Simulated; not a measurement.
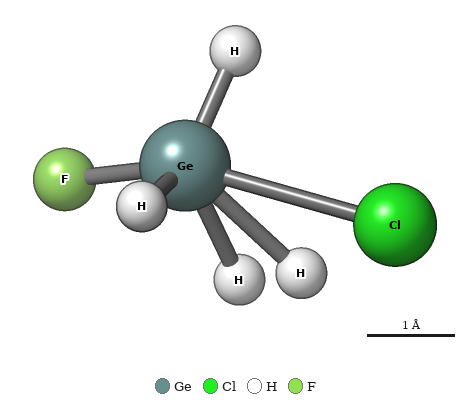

*The structure as given in the input (ball-and-stick view, seen at a tilt). Sticks mark near contacts.*

## GeH4ClF: molecular dynamics (part 1 of 5)

GeH4ClF, computed with RHF/def2-SVP.

It belongs to a series of runs on one base structure; here: dynamics from the highest image of the converged band.

Input file
```yaml
crystal:
  periodic: [false, false, false]
  atoms:
    - { symbol: Ge, position_ang: [-0.220834, -0.02262, -0.077604] }
    - { symbol: Cl, position_ang: [-0.103153, -0.896097, 2.418741] }
    - { symbol: H, position_ang: [1.109658, 0.63386, 0.161274] }
    - { symbol: F, position_ang: [-0.917678, 0.933355, -1.350139] }
    - { symbol: H, position_ang: [-0.547091, -1.432238, -0.483558] }
    - { symbol: H, position_ang: [-1.492166, 0.693394, 0.894495] }
    - { symbol: H, position_ang: [-1.141137, 0.206848, 1.551591] }
basis:
  gaussian: { orbitals: def2-SVP }
hamiltonian:
  xc: hf
md:
  timestep: 0.5
  n_steps: 200
  ensemble: nve
  temperature: 100.0
  initial_velocities: maxwell_boltzmann
  seed: 11367
```

Command:
```bash
dft run input.yaml --threads 1 --pin off --max-ram 2048MiB --backend cpu --events-out ev --progress --plain --runs-dir out
```

Log
```
Engine: dft, x86_64-unknown-linux-gnu
Functional definition: HF
  exchange = exact_x
  correlation = 0
869 factors; integrals over basis functions are off by at most 3.1e-4 eV
mean field evaluation 1: about -71729.1863 eV, gradient 3.2e1 eV
mean field evaluation 2: about -71729.2181 eV, gradient 3.2e1 eV
mean field evaluation 4: about -71731.6382 eV, gradient 2.2e0 eV
mean field evaluation 8: about -71731.6610 eV, gradient 1.4e-4 eV
mean field -71731.66103306 eV, -2636.0899214987 hartree, gradient 2.6e-5 eV, S^2 0.000000; 0 other end points of the search recorded, 0 dependent functions left out
the calculation of the forces begins
reference -71731.66103306 eV, -2636.0899214987 hartree; 31, 31 occupied and 53, 53 virtual orbitals, 869 factors
md step     0: t =     0.00 fs  T =   100.0 K  F+E_penalty+E_count = -71731.66103306 eV  E_kin = 0.064630 eV  conserved = -71731.59640306 eV  (35 SCF iters)
these checks for a lower state are left out or cut short: starts, cluster_reference, orbital_swaps, neighbouring_geometries, increment
869 factors; integrals over basis functions are off by at most 3.1e-4 eV
mean field evaluation 16: about -71731.6604 eV, gradient 2.5e-5 eV
mean field -71731.66037955 eV, -2636.0898974826 hartree, gradient 2.5e-5 eV, S^2 0.000000; 0 other end points of the search recorded, 0 dependent functions left out
the calculation of the forces begins
reference -71731.66037955 eV, -2636.0898974826 hartree; 31, 31 occupied and 53, 53 virtual orbitals, 869 factors
md step     1: t =     0.50 fs  T =    99.0 K  F+E_penalty+E_count = -71731.66037955 eV  E_kin = 0.063986 eV  conserved = -71731.59639310 eV  (26 SCF iters)
[... from here on the SCF iterations and repeated set-up lines of each step are left out, up to the last step ...]
md step     2: t =     1.00 fs  T =    96.2 K  F+E_penalty+E_count = -71731.65856615 eV  E_kin = 0.062198 eV  conserved = -71731.59636834 eV  (27 SCF iters)
md step     3: t =     1.50 fs  T =    92.3 K  F+E_penalty+E_count = -71731.65597818 eV  E_kin = 0.059644 eV  conserved = -71731.59633373 eV  (27 SCF iters)
md step     4: t =     2.00 fs  T =    88.0 K  F+E_penalty+E_count = -71731.65316008 eV  E_kin = 0.056865 eV  conserved = -71731.59629514 eV  (27 SCF iters)
md step     5: t =     2.50 fs  T =    84.3 K  F+E_penalty+E_count = -71731.65072044 eV  E_kin = 0.054461 eV  conserved = -71731.59625897 eV  (27 SCF iters)
md step     6: t =     3.00 fs  T =    82.0 K  F+E_penalty+E_count = -71731.64923212 eV  E_kin = 0.053001 eV  conserved = -71731.59623070 eV  (28 SCF iters)
md step     7: t =     3.50 fs  T =    81.9 K  F+E_penalty+E_count = -71731.64914402 eV  E_kin = 0.052929 eV  conserved = -71731.59621456 eV  (28 SCF iters)
md step     8: t =     4.00 fs  T =    84.3 K  F+E_penalty+E_count = -71731.65071425 eV  E_kin = 0.054501 eV  conserved = -71731.59621298 eV  (28 SCF iters)
md step     9: t =     4.50 fs  T =    89.4 K  F+E_penalty+E_count = -71731.65397322 eV  E_kin = 0.057747 eV  conserved = -71731.59622622 eV  (27 SCF iters)
md step    10: t =     5.00 fs  T =    96.7 K  F+E_penalty+E_count = -71731.65872233 eV  E_kin = 0.062470 eV  conserved = -71731.59625205 eV  (27 SCF iters)
md step    11: t =     5.50 fs  T =   105.7 K  F+E_penalty+E_count = -71731.66457287 eV  E_kin = 0.068287 eV  conserved = -71731.59628580 eV  (35 SCF iters)
md step    12: t =     6.00 fs  T =   115.6 K  F+E_penalty+E_count = -71731.67102577 eV  E_kin = 0.074706 eV  conserved = -71731.59632002 eV  (36 SCF iters)
md step    13: t =     6.50 fs  T =   125.7 K  F+E_penalty+E_count = -71731.67759002 eV  E_kin = 0.081244 eV  conserved = -71731.59634582 eV  (36 SCF iters)
md step    14: t =     7.00 fs  T =   135.5 K  F+E_penalty+E_count = -71731.68392348 eV  E_kin = 0.087569 eV  conserved = -71731.59635410 eV  (35 SCF iters)
md step    15: t =     7.50 fs  T =   144.9 K  F+E_penalty+E_count = -71731.68996836 eV  E_kin = 0.093629 eV  conserved = -71731.59633926 eV  (35 SCF iters)
md step    16: t =     8.00 fs  T =   154.3 K  F+E_penalty+E_count = -71731.69603273 eV  E_kin = 0.099731 eV  conserved = -71731.59630168 eV  (36 SCF iters)
md step    17: t =     8.50 fs  T =   164.8 K  F+E_penalty+E_count = -71731.70277173 eV  E_kin = 0.106521 eV  conserved = -71731.59625028 eV  (36 SCF iters)
md step    18: t =     9.00 fs  T =   177.7 K  F+E_penalty+E_count = -71731.71104058 eV  E_kin = 0.114840 eV  conserved = -71731.59620061 eV  (36 SCF iters)
md step    19: t =     9.50 fs  T =   194.2 K  F+E_penalty+E_count = -71731.72165023 eV  E_kin = 0.125481 eV  conserved = -71731.59616900 eV  (35 SCF iters)
md step    20: t =    10.00 fs  T =   215.0 K  F+E_penalty+E_count = -71731.73511679 eV  E_kin = 0.138952 eV  conserved = -71731.59616491 eV  (35 SCF iters)
md step    21: t =    10.50 fs  T =   240.3 K  F+E_penalty+E_count = -71731.75151928 eV  E_kin = 0.155333 eV  conserved = -71731.59618634 eV  (36 SCF iters)
md step    22: t =    11.00 fs  T =   269.7 K  F+E_penalty+E_count = -71731.77053351 eV  E_kin = 0.174312 eV  conserved = -71731.59622144 eV  (36 SCF iters)
md step    23: t =    11.50 fs  T =   302.3 K  F+E_penalty+E_count = -71731.79161614 eV  E_kin = 0.195361 eV  conserved = -71731.59625502 eV  (36 SCF iters)
md step    24: t =    12.00 fs  T =   337.2 K  F+E_penalty+E_count = -71731.81423771 eV  E_kin = 0.217961 eV  conserved = -71731.59627721 eV  (36 SCF iters)
md step    25: t =    12.50 fs  T =   374.1 K  F+E_penalty+E_count = -71731.83804564 eV  E_kin = 0.241760 eV  conserved = -71731.59628588 eV  (36 SCF iters)
md step    26: t =    13.00 fs  T =   412.5 K  F+E_penalty+E_count = -71731.86289684 eV  E_kin = 0.266609 eV  conserved = -71731.59628762 eV  (36 SCF iters)
md step    27: t =    13.50 fs  T =   452.5 K  F+E_penalty+E_count = -71731.88875905 eV  E_kin = 0.292466 eV  conserved = -71731.59629351 eV  (36 SCF iters)
md step    28: t =    14.00 fs  T =   493.9 K  F+E_penalty+E_count = -71731.91554414 eV  E_kin = 0.319231 eV  conserved = -71731.59631331 eV  (35 SCF iters)
md step    29: t =    14.50 fs  T =   536.3 K  F+E_penalty+E_count = -71731.94296723 eV  E_kin = 0.346619 eV  conserved = -71731.59634872 eV  (36 SCF iters)
md step    30: t =    15.00 fs  T =   578.9 K  F+E_penalty+E_count = -71731.97053163 eV  E_kin = 0.374143 eV  conserved = -71731.59638881 eV  (35 SCF iters)
md step    31: t =    15.50 fs  T =   620.9 K  F+E_penalty+E_count = -71731.99770298 eV  E_kin = 0.401291 eV  conserved = -71731.59641204 eV  (35 SCF iters)
md step    32: t =    16.00 fs  T =   662.0 K  F+E_penalty+E_count = -71732.02423701 eV  E_kin = 0.427840 eV  conserved = -71731.59639687 eV  (36 SCF iters)
md step    33: t =    16.50 fs  T =   702.7 K  F+E_penalty+E_count = -71732.05048343 eV  E_kin = 0.454143 eV  conserved = -71731.59634018 eV  (36 SCF iters)
md step    34: t =    17.00 fs  T =   744.4 K  F+E_penalty+E_count = -71732.07739425 eV  E_kin = 0.481123 eV  conserved = -71731.59627116 eV  (36 SCF iters)
md step    35: t =    17.50 fs  T =   788.8 K  F+E_penalty+E_count = -71732.10606764 eV  E_kin = 0.509831 eV  conserved = -71731.59623657 eV  (36 SCF iters)
md step    36: t =    18.00 fs  T =   836.7 K  F+E_penalty+E_count = -71732.13703345 eV  E_kin = 0.540765 eV  conserved = -71731.59626822 eV  (36 SCF iters)
md step    37: t =    18.50 fs  T =   887.3 K  F+E_penalty+E_count = -71732.16979182 eV  E_kin = 0.573439 eV  conserved = -71731.59635291 eV  (36 SCF iters)
md step    38: t =    19.00 fs  T =   938.5 K  F+E_penalty+E_count = -71732.20302208 eV  E_kin = 0.606581 eV  conserved = -71731.59644126 eV  (36 SCF iters)
md step    39: t =    19.50 fs  T =   988.5 K  F+E_penalty+E_count = -71732.23533249 eV  E_kin = 0.638846 eV  conserved = -71731.59648658 eV  (36 SCF iters)
md step    40: t =    20.00 fs  T =  1035.9 K  F+E_penalty+E_count = -71732.26598623 eV  E_kin = 0.669512 eV  conserved = -71731.59647376 eV  (36 SCF iters)
md step    41: t =    20.50 fs  T =  1081.1 K  F+E_penalty+E_count = -71732.29513351 eV  E_kin = 0.698708 eV  conserved = -71731.59642560 eV  (36 SCF iters)
md step    42: t =    21.00 fs  T =  1125.0 K  F+E_penalty+E_count = -71732.32348406 eV  E_kin = 0.727104 eV  conserved = -71731.59637972 eV  (35 SCF iters)
md step    43: t =    21.50 fs  T =  1168.7 K  F+E_penalty+E_count = -71732.35172640 eV  E_kin = 0.755361 eV  conserved = -71731.59636563 eV  (35 SCF iters)
md step    44: t =    22.00 fs  T =  1212.5 K  F+E_penalty+E_count = -71732.38006084 eV  E_kin = 0.783671 eV  conserved = -71731.59639029 eV  (36 SCF iters)
md step    45: t =    22.50 fs  T =  1255.9 K  F+E_penalty+E_count = -71732.40809793 eV  E_kin = 0.811665 eV  conserved = -71731.59643250 eV  (36 SCF iters)
md step    46: t =    23.00 fs  T =  1297.8 K  F+E_penalty+E_count = -71732.43518871 eV  E_kin = 0.838736 eV  conserved = -71731.59645240 eV  (36 SCF iters)
md step    47: t =    23.50 fs  T =  1337.8 K  F+E_penalty+E_count = -71732.46102731 eV  E_kin = 0.864609 eV  conserved = -71731.59641840 eV  (35 SCF iters)
md step    48: t =    24.00 fs  T =  1376.8 K  F+E_penalty+E_count = -71732.48613862 eV  E_kin = 0.889807 eV  conserved = -71731.59633200 eV  (36 SCF iters)
md step    49: t =    24.50 fs  T =  1416.7 K  F+E_penalty+E_count = -71732.51182954 eV  E_kin = 0.915589 eV  conserved = -71731.59624100 eV  (36 SCF iters)
md step    50: t =    25.00 fs  T =  1459.5 K  F+E_penalty+E_count = -71732.53945727 eV  E_kin = 0.943247 eV  conserved = -71731.59620995 eV  (36 SCF iters)
md step    51: t =    25.50 fs  T =  1505.8 K  F+E_penalty+E_count = -71732.56947969 eV  E_kin = 0.973204 eV  conserved = -71731.59627547 eV  (36 SCF iters)
md step    52: t =    26.00 fs  T =  1554.4 K  F+E_penalty+E_count = -71732.60102219 eV  E_kin = 1.004640 eV  conserved = -71731.59638200 eV  (36 SCF iters)
md step    53: t =    26.50 fs  T =  1603.0 K  F+E_penalty+E_count = -71732.63248418 eV  E_kin = 1.036015 eV  conserved = -71731.59646904 eV  (36 SCF iters)
md step    54: t =    27.00 fs  T =  1649.5 K  F+E_penalty+E_count = -71732.66254867 eV  E_kin = 1.066060 eV  conserved = -71731.59648914 eV  (36 SCF iters)
md step    55: t =    27.50 fs  T =  1693.4 K  F+E_penalty+E_count = -71732.69091672 eV  E_kin = 1.094471 eV  conserved = -71731.59644560 eV  (36 SCF iters)
md step    56: t =    28.00 fs  T =  1735.9 K  F+E_penalty+E_count = -71732.71827562 eV  E_kin = 1.121898 eV  conserved = -71731.59637762 eV  (36 SCF iters)
md step    57: t =    28.50 fs  T =  1778.4 K  F+E_penalty+E_count = -71732.74569104 eV  E_kin = 1.149360 eV  conserved = -71731.59633123 eV  (37 SCF iters)
md step    58: t =    29.00 fs  T =  1822.0 K  F+E_penalty+E_count = -71732.77389094 eV  E_kin = 1.177559 eV  conserved = -71731.59633190 eV  (37 SCF iters)
md step    59: t =    29.50 fs  T =  1866.8 K  F+E_penalty+E_count = -71732.80286374 eV  E_kin = 1.206490 eV  conserved = -71731.59637334 eV  (37 SCF iters)
md step    60: t =    30.00 fs  T =  1911.7 K  F+E_penalty+E_count = -71732.83196045 eV  E_kin = 1.235541 eV  conserved = -71731.59641993 eV  (37 SCF iters)
md step    61: t =    30.50 fs  T =  1955.8 K  F+E_penalty+E_count = -71732.86044440 eV  E_kin = 1.264016 eV  conserved = -71731.59642843 eV  (37 SCF iters)
md step    62: t =    31.00 fs  T =  1998.7 K  F+E_penalty+E_count = -71732.88816520 eV  E_kin = 1.291789 eV  conserved = -71731.59637649 eV  (37 SCF iters)
md step    63: t =    31.50 fs  T =  2041.8 K  F+E_penalty+E_count = -71732.91588458 eV  E_kin = 1.319595 eV  conserved = -71731.59628921 eV  (34 SCF iters)
md step    64: t =    32.00 fs  T =  2086.7 K  F+E_penalty+E_count = -71732.94488919 eV  E_kin = 1.348660 eV  conserved = -71731.59622939 eV  (36 SCF iters)
md step    65: t =    32.50 fs  T =  2134.9 K  F+E_penalty+E_count = -71732.97605339 eV  E_kin = 1.379804 eV  conserved = -71731.59624912 eV  (36 SCF iters)
md step    66: t =    33.00 fs  T =  2185.9 K  F+E_penalty+E_count = -71733.00907625 eV  E_kin = 1.412734 eV  conserved = -71731.59634196 eV  (37 SCF iters)
md step    67: t =    33.50 fs  T =  2237.6 K  F+E_penalty+E_count = -71733.04259506 eV  E_kin = 1.446131 eV  conserved = -71731.59646368 eV  (37 SCF iters)
md step    68: t =    34.00 fs  T =  2287.6 K  F+E_penalty+E_count = -71733.07501100 eV  E_kin = 1.478491 eV  conserved = -71731.59652030 eV  (37 SCF iters)
md step    69: t =    34.50 fs  T =  2334.8 K  F+E_penalty+E_count = -71733.10551777 eV  E_kin = 1.509009 eV  conserved = -71731.59650836 eV  (37 SCF iters)
md step    70: t =    35.00 fs  T =  2379.5 K  F+E_penalty+E_count = -71733.13433467 eV  E_kin = 1.537888 eV  conserved = -71731.59644715 eV  (37 SCF iters)
md step    71: t =    35.50 fs  T =  2423.0 K  F+E_penalty+E_count = -71733.16235078 eV  E_kin = 1.565954 eV  conserved = -71731.59639679 eV  (37 SCF iters)
md step    72: t =    36.00 fs  T =  2466.3 K  F+E_penalty+E_count = -71733.19037265 eV  E_kin = 1.593988 eV  conserved = -71731.59638475 eV  (36 SCF iters)
md step    73: t =    36.50 fs  T =  2510.0 K  F+E_penalty+E_count = -71733.21860328 eV  E_kin = 1.622188 eV  conserved = -71731.59641576 eV  (37 SCF iters)
md step    74: t =    37.00 fs  T =  2553.1 K  F+E_penalty+E_count = -71733.24654395 eV  E_kin = 1.650069 eV  conserved = -71731.59647544 eV  (36 SCF iters)
md step    75: t =    37.50 fs  T =  2594.5 K  F+E_penalty+E_count = -71733.27333206 eV  E_kin = 1.676834 eV  conserved = -71731.59649770 eV  (36 SCF iters)
md step    76: t =    38.00 fs  T =  2633.5 K  F+E_penalty+E_count = -71733.29848216 eV  E_kin = 1.702009 eV  conserved = -71731.59647336 eV  (37 SCF iters)
md step    77: t =    38.50 fs  T =  2670.5 K  F+E_penalty+E_count = -71733.32232087 eV  E_kin = 1.725924 eV  conserved = -71731.59639723 eV  (36 SCF iters)
md step    78: t =    39.00 fs  T =  2707.2 K  F+E_penalty+E_count = -71733.34596149 eV  E_kin = 1.749642 eV  conserved = -71731.59631982 eV  (37 SCF iters)
md step    79: t =    39.50 fs  T =  2745.2 K  F+E_penalty+E_count = -71733.37053301 eV  E_kin = 1.774227 eV  conserved = -71731.59630615 eV  (37 SCF iters)
md step    80: t =    40.00 fs  T =  2784.9 K  F+E_penalty+E_count = -71733.39623060 eV  E_kin = 1.799852 eV  conserved = -71731.59637859 eV  (36 SCF iters)
md step    81: t =    40.50 fs  T =  2824.5 K  F+E_penalty+E_count = -71733.42198892 eV  E_kin = 1.825494 eV  conserved = -71731.59649512 eV  (36 SCF iters)
md step    82: t =    41.00 fs  T =  2861.7 K  F+E_penalty+E_count = -71733.44610050 eV  E_kin = 1.849516 eV  conserved = -71731.59658479 eV  (34 SCF iters)
md step    83: t =    41.50 fs  T =  2894.4 K  F+E_penalty+E_count = -71733.46726883 eV  E_kin = 1.870665 eV  conserved = -71731.59660395 eV  (36 SCF iters)
md step    84: t =    42.00 fs  T =  2922.3 K  F+E_penalty+E_count = -71733.48527385 eV  E_kin = 1.888715 eV  conserved = -71731.59655924 eV  (35 SCF iters)
md step    85: t =    42.50 fs  T =  2946.6 K  F+E_penalty+E_count = -71733.50087076 eV  E_kin = 1.904378 eV  conserved = -71731.59649313 eV  (36 SCF iters)
md step    86: t =    43.00 fs  T =  2968.7 K  F+E_penalty+E_count = -71733.51513708 eV  E_kin = 1.918686 eV  conserved = -71731.59645140 eV  (36 SCF iters)
md step    87: t =    43.50 fs  T =  2989.8 K  F+E_penalty+E_count = -71733.52875796 eV  E_kin = 1.932300 eV  conserved = -71731.59645764 eV  (36 SCF iters)
md step    88: t =    44.00 fs  T =  3009.7 K  F+E_penalty+E_count = -71733.54165351 eV  E_kin = 1.945151 eV  conserved = -71731.59650294 eV  (36 SCF iters)
md step    89: t =    44.50 fs  T =  3027.3 K  F+E_penalty+E_count = -71733.55311990 eV  E_kin = 1.956569 eV  conserved = -71731.59655047 eV  (35 SCF iters)
md step    90: t =    45.00 fs  T =  3041.7 K  F+E_penalty+E_count = -71733.56240395 eV  E_kin = 1.965847 eV  conserved = -71731.59655703 eV  (36 SCF iters)
md step    91: t =    45.50 fs  T =  3052.6 K  F+E_penalty+E_count = -71733.56937709 eV  E_kin = 1.972875 eV  conserved = -71731.59650251 eV  (35 SCF iters)
md step    92: t =    46.00 fs  T =  3061.1 K  F+E_penalty+E_count = -71733.57483331 eV  E_kin = 1.978419 eV  conserved = -71731.59641423 eV  (37 SCF iters)
md step    93: t =    46.50 fs  T =  3069.3 K  F+E_penalty+E_count = -71733.58007312 eV  E_kin = 1.983718 eV  conserved = -71731.59635508 eV  (36 SCF iters)
md step    94: t =    47.00 fs  T =  3078.4 K  F+E_penalty+E_count = -71733.58597124 eV  E_kin = 1.989597 eV  conserved = -71731.59637403 eV  (35 SCF iters)
md step    95: t =    47.50 fs  T =  3088.0 K  F+E_penalty+E_count = -71733.59226343 eV  E_kin = 1.995803 eV  conserved = -71731.59646040 eV  (36 SCF iters)
md step    96: t =    48.00 fs  T =  3096.3 K  F+E_penalty+E_count = -71733.59770327 eV  E_kin = 2.001150 eV  conserved = -71731.59655284 eV  (36 SCF iters)
md step    97: t =    48.50 fs  T =  3101.3 K  F+E_penalty+E_count = -71733.60096961 eV  E_kin = 2.004379 eV  conserved = -71731.59659107 eV  (36 SCF iters)
md step    98: t =    49.00 fs  T =  3102.3 K  F+E_penalty+E_count = -71733.60156757 eV  E_kin = 2.005009 eV  conserved = -71731.59655867 eV  (35 SCF iters)
md step    99: t =    49.50 fs  T =  3100.1 K  F+E_penalty+E_count = -71733.60008035 eV  E_kin = 2.003597 eV  conserved = -71731.59648374 eV  (34 SCF iters)
md step   100: t =    50.00 fs  T =  3096.6 K  F+E_penalty+E_count = -71733.59773374 eV  E_kin = 2.001321 eV  conserved = -71731.59641316 eV  (35 SCF iters)
md step   101: t =    50.50 fs  T =  3093.4 K  F+E_penalty+E_count = -71733.59567347 eV  E_kin = 1.999292 eV  conserved = -71731.59638123 eV  (35 SCF iters)
md step   102: t =    51.00 fs  T =  3091.5 K  F+E_penalty+E_count = -71733.59442213 eV  E_kin = 1.998029 eV  conserved = -71731.59639349 eV  (34 SCF iters)
md step   103: t =    51.50 fs  T =  3090.5 K  F+E_penalty+E_count = -71733.59378732 eV  E_kin = 1.997362 eV  conserved = -71731.59642552 eV  (35 SCF iters)
md step   104: t =    52.00 fs  T =  3089.6 K  F+E_penalty+E_count = -71733.59324885 eV  E_kin = 1.996814 eV  conserved = -71731.59643471 eV  (35 SCF iters)
md step   105: t =    52.50 fs  T =  3088.7 K  F+E_penalty+E_count = -71733.59261579 eV  E_kin = 1.996226 eV  conserved = -71731.59638957 eV  (35 SCF iters)
md step   106: t =    53.00 fs  T =  3088.7 K  F+E_penalty+E_count = -71733.59252178 eV  E_kin = 1.996226 eV  conserved = -71731.59629575 eV  (35 SCF iters)
md step   107: t =    53.50 fs  T =  3091.6 K  F+E_penalty+E_count = -71733.59432363 eV  E_kin = 1.998126 eV  conserved = -71731.59619733 eV  (34 SCF iters)
md step   108: t =    54.00 fs  T =  3099.5 K  F+E_penalty+E_count = -71733.59935986 eV  E_kin = 2.003188 eV  conserved = -71731.59617223 eV  (34 SCF iters)
md step   109: t =    54.50 fs  T =  3112.7 K  F+E_penalty+E_count = -71733.60798422 eV  E_kin = 2.011752 eV  conserved = -71731.59623238 eV  (35 SCF iters)
md step   110: t =    55.00 fs  T =  3130.1 K  F+E_penalty+E_count = -71733.61931564 eV  E_kin = 2.022982 eV  conserved = -71731.59633393 eV  (34 SCF iters)
md step   111: t =    55.50 fs  T =  3149.4 K  F+E_penalty+E_count = -71733.63187523 eV  E_kin = 2.035468 eV  conserved = -71731.59640708 eV  (35 SCF iters)
md step   112: t =    56.00 fs  T =  3169.1 K  F+E_penalty+E_count = -71733.64461988 eV  E_kin = 2.048209 eV  conserved = -71731.59641089 eV  (35 SCF iters)
md step   113: t =    56.50 fs  T =  3189.2 K  F+E_penalty+E_count = -71733.65755940 eV  E_kin = 2.061204 eV  conserved = -71731.59635582 eV  (35 SCF iters)
md step   114: t =    57.00 fs  T =  3211.1 K  F+E_penalty+E_count = -71733.67160507 eV  E_kin = 2.075320 eV  conserved = -71731.59628487 eV  (34 SCF iters)
md step   115: t =    57.50 fs  T =  3236.3 K  F+E_penalty+E_count = -71733.68789605 eV  E_kin = 2.091652 eV  conserved = -71731.59624420 eV  (35 SCF iters)
```

Time and hardware: the run behind this (7 atoms in its input) took 3.5 min on one thread of Intel Xeon 6975P-C (Granite Rapids), with a peak memory of 0.17 GiB. The host was shared with other jobs. The program was a development build.
